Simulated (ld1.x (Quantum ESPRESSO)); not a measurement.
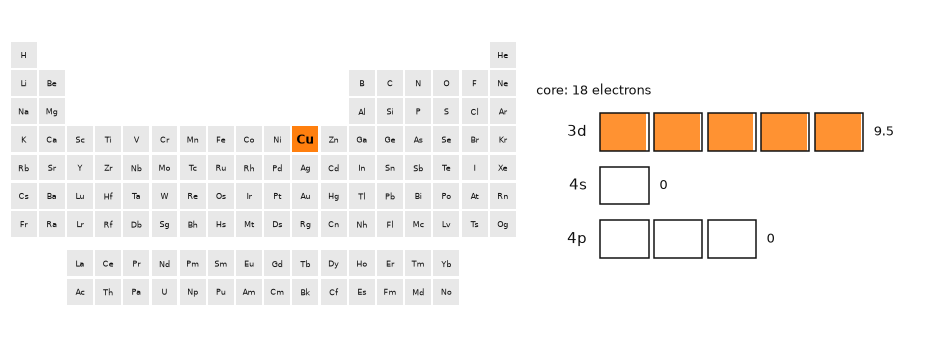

Figure 1. Left, the place of copper in the periodic table; right, the valence shells of the reference configuration: a box for each of the 2l + 1 orbitals, shaded by the share of the shell that is filled, with the electron count at the right. The shells are those of the unaltered input.

Cu: pseudopotential generation

Copper (Cu, Z = 29), core [Ar], reference valence 3d9.5 4s0 4p0 (an ion of charge +1.5), valence charge 11. (This line and the method describe the unaltered input from which the odd one was made.) Level asked for: ultrasoft potential, PBEsol, scalar-relativistic, made with ld1.x (Quantum ESPRESSO) 7.5.

**Input file**
```
 &input
   title='Cu', zed=29., rel=1, dft='PBESOL', iswitch=3,
   config='[Ar] 3d9.5 4s0 4p0',
   nld=3, rlderiv=3.15, eminld=-4.0, emaxld=5.0, deld=0.02
 /
 &inputp
   pseudotype=3, tm=.true., lloc=-1, rcloc=2.85,
   nlcc=.true., rcore=0.80,
   which_augfun='PSQ', rmatch_augfun=3.50,
   file_pseudopw='Cu.UPF', file_wfcaegen='ae.wfc', file_wfcncgen='nc.wfc', file_beta='beta', file_chi='chi', file_wfcusgen='us.wfc'
 /
6
4S  1  0   0.00   0.00  1.85  2.25  0.0
4S  1  0   0.00   2.60  1.85  2.25  0.0
4P  2  1   0.00   0.00  2.65  2.90  0.0
4P  2  1   0.00  -0.45  2.65  2.90  0.0
3D  3  2   9.50   0.00  0.95  1.10  0.0
3D  3  2   0.00   1.05  0.95  1.10  0.0
 &test
   configts(1)='3d9.5 4s0 4p0'
 /
```

Hardware: 1 CPU thread, shared host.

Launched with:
```bash
ld1.x < Cu.in > Cu.out
```

**The program's output**
```
     Program LD1 v.7.5
     --------------------------- All-electron run ----------------------------

     Cu
     scalar relativistic calculation

     atomic number is 29.00
     dft =PBESOL   lsd =0 sic =0 latt =0  beta=0.20 tr2=1.0E-14
     Exchange-correlation= PBESOL
                           (   1   4  10   8   0   0   0)
     mesh =1199 r(mesh) = 100.25372 a.u. xmin = -7.00 dx = 0.01250
     1 Ry =  13.60569312 eV, c = 137.03599908

     n l     nl                  e(Ry)          e(Ha)          e(eV)
     1 0     1S 1( 2.00)      -651.1636      -325.5818     -8859.5321
     2 0     2S 1( 2.00)       -79.2219       -39.6110     -1077.8690
     2 1     2P 1( 6.00)       -68.5634       -34.2817      -932.8523
     3 0     3S 1( 2.00)        -9.6262        -4.8131      -130.9707
     3 1     3P 1( 6.00)        -6.5077        -3.2539       -88.5421
     3 2     3D 1( 9.50)        -1.5552        -0.7776       -21.1599
     4 0     4S 1( 0.00)        -1.2289        -0.6144       -16.7195
     4 1     4P 1( 0.00)        -0.7710        -0.3855       -10.4902

     final scf error:  4.3E-15 reached in  20 iterations

     Etot =   -3305.750494 Ry,   -1652.875247 Ha,  -44977.026766 eV

     Ekin =    3354.635737 Ry,    1677.317868 Ha,   45642.144374 eV
     Encl =   -7930.230528 Ry,   -3965.115264 Ha, -107896.282955 eV
     Eh   =    1401.385279 Ry,     700.692640 Ha,   19066.818054 eV
     Exc  =    -131.540982 Ry,     -65.770491 Ha,   -1789.706240 eV

     normalization and overlap integrals

     s(1S/1S) =  1.000000  <r> =   0.0522  <r2> =    0.0037  r(max) =   0.0341
     s(2S/2S) =  1.000000  <r> =   0.2354  <r2> =    0.0654  r(max) =   0.1960
     s(2P/2P) =  1.000000  <r> =   0.2065  <r2> =    0.0523  r(max) =   0.1585
     s(3S/3S) =  1.000000  <r> =   0.7122  <r2> =    0.5867  r(max) =   0.6112
     s(3P/3P) =  1.000000  <r> =   0.7487  <r2> =    0.6632  r(max) =   0.6189
     s(3D/3D) =  1.000000  <r> =   0.9628  <r2> =    1.2416  r(max) =   0.6036
     s(4S/4S) =  1.000000  <r> =   2.4137  <r2> =    6.6719  r(max) =   2.0293
     s(4P/4P) =  1.000000  <r> =   3.0472  <r2> =   10.7036  r(max) =   2.5414

     ------------------------ End of All-electron run ------------------------

     --------------------- Generating US pseudopotential ---------------------

      Generating local potential from pseudized AE potential:
      Matching radius rcloc =   2.8500

      Local pseudo, rcloc= 2.880 Estimated cut-off energy=     2.73 Ry

      Computing core charge for nlcc:

       r > 0.80 : true rho core
       r < 0.80 : rho core = a sin(br)/r    a=  19.03  b=   3.03

      Integrated core pseudo-charge :   8.07
      Wfc-us  4S rcutus= 2.243  Estimated cut-off energy=     9.13 Ry
      Wfc-us  4S rcutus= 2.243  Estimated cut-off energy=    19.11 Ry
      Wfc-us  4P rcutus= 2.880  Estimated cut-off energy=     9.23 Ry
      Wfc-us  4P rcutus= 2.880  Estimated cut-off energy=     9.99 Ry
      Wfc-us  3D rcutus= 1.114  Estimated cut-off energy=    92.64 Ry
      Wfc-us  3D rcutus= 1.114  Estimated cut-off energy=   124.06 Ry

     Message from routine find_qi:
     qmax not found

 %%%%%%%%%%%%%%%%%%%%%%%%%%%%%%%%%%%%%%%%%%%%%%%%%%%%%%%%%%%%%%%%%%%%%%%%%%%%%%
     Error in routine compute_q_3bess (1):
     problem with the q_i coefficients
 %%%%%%%%%%%%%%%%%%%%%%%%%%%%%%%%%%%%%%%%%%%%%%%%%%%%%%%%%%%%%%%%%%%%%%%%%%%%%%

     stopping ...
```

**Outcome**

- outcome: ended with an error
- wall time: 0.79 s

**What went wrong**

This input holds a deliberate fault: augmentation radius set to 3.50 bohr. The generator stopped with the message “compute_q_3bess: problem with the q_i coefficients”. In words: no Bessel wave vectors were found that match the logarithmic derivative at the chosen radius.
